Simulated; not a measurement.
# FH7OSi2: the cost of one run

Method: RKS PBE0-D4/def2-SVP.

1 further run of the same task is left out (it didn't finish).

## 1. The system as given

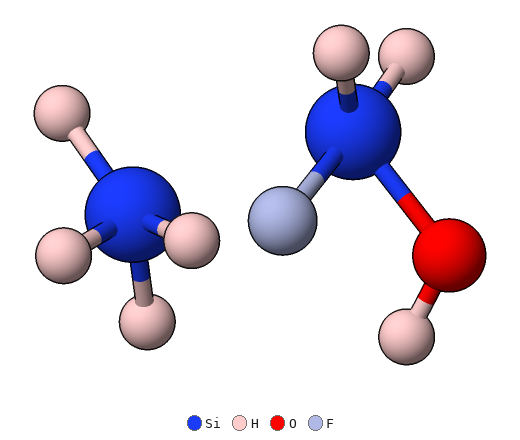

Start, viewed from a chosen angle; silicon blue, hydrogen pink, oxygen red, fluorine light blue.

Structure file:

```xyz
11

Si    0.0000    0.0000    0.0000
Si    0.0000    0.0000    2.5700
H    -1.3148   -0.4067    3.0574
H     1.0096   -0.9353    3.0574
H     0.3052    1.3420    3.0574
H     1.3768    0.0000   -0.4862
H    -0.6877    1.1914   -0.4862
O    -0.7913   -1.3709   -0.5594
H    -1.2459   -1.8365    0.2129
F     0.9864   -1.4980    0.5960
H     0.7609   -1.1554    1.7088
```

## 2. A restrained relaxation towards end A

Springs on the bonds that form and break draw the guess towards this end; the thresholds are loose.

Contents of input.yaml:

```yaml
crystal:
  periodic: [false, false, false]
  atoms:
    - { symbol: Si, position_ang: [0.0, 0.0, 0.0] }
    - { symbol: Si, position_ang: [0.0, 0.0, 2.57] }
    - { symbol: H, position_ang: [-1.3148, -0.4067, 3.0574] }
    - { symbol: H, position_ang: [1.0096, -0.9353, 3.0574] }
    - { symbol: H, position_ang: [0.3052, 1.342, 3.0574] }
    - { symbol: H, position_ang: [1.3768, 0.0, -0.4862] }
    - { symbol: H, position_ang: [-0.6877, 1.1914, -0.4862] }
    - { symbol: O, position_ang: [-0.7913, -1.3709, -0.5594] }
    - { symbol: H, position_ang: [-1.2459, -1.8365, 0.2129] }
    - { symbol: F, position_ang: [0.9864, -1.498, 0.596] }
    - { symbol: H, position_ang: [0.7609, -1.1554, 1.7088] }
basis:
  gaussian: { orbitals: def2-SVP }
hamiltonian:
  xc: pbe0
  dispersion: d4
relax:
  f_tol: 0.15
  max_steps: 25
  restrain:
    - { distance: [0, 9], at: 2.79, k: 30.0 }
    - { distance: [10, 1], at: 2.66, k: 30.0 }
    - { distance: [0, 1], at: 2.22, k: 30.0 }
    - { distance: [10, 9], at: 0.92, k: 30.0 }
```

Command:

```bash
dft run input.yaml --threads 2 --pin off --max-ram 3072MiB --backend cpu --events-out ev --progress --plain --runs-dir out
```

**Question.** How long does this run take on 2 threads of Arm Neoverse V2, shared host, and how much memory does it need?

About 26 s, with a peak of 0.21 GiB.
